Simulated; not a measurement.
Pu⁶⁺ (Z = 94, 88 electrons); electrons: [Xe] 4f14 5d10 5f3 6s2 6p5 (open shells shared over both j by 2j + 1). Computed with the in-house radial solver: Dirac Kohn-Sham, PBE, spin-unpolarised, spherical densities, point nucleus.

```
Z 94
configuration [Hg] 5f3 6p5 7s0 6d0
relativity Dirac
functional pbe,pbe
spin unpolarised
j_filling average
nucleus point
c 137.035999084
```

Wanted: the number of electrons inside radius r (solid) and the radial density 4πr²ρ (dashed).

The count levels off at 88 electrons. Half of them lie within 0.314 bohr, 90 % within 1.14 bohr and 99 % within 2.12 bohr. The radial density has minima at 0.0174, 0.0718 and 0.202 bohr, where the count stands at 2.1, 10.9 and 30.2; these part the shells that the density resolves.

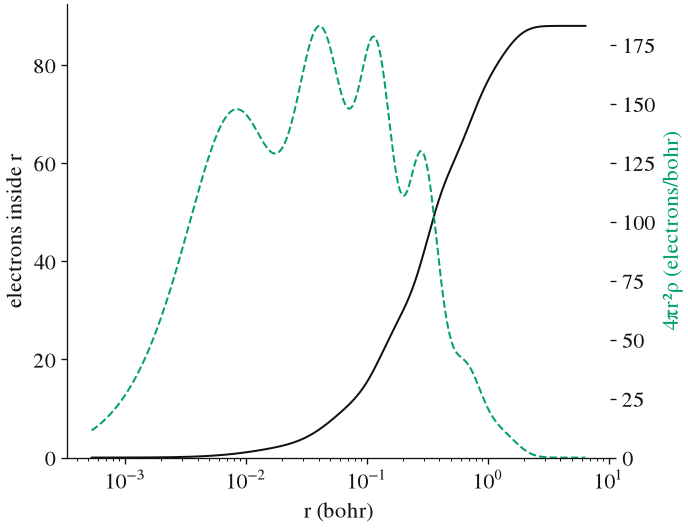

Timing: the run behind this took 0.21 s on one thread (processor not recorded).
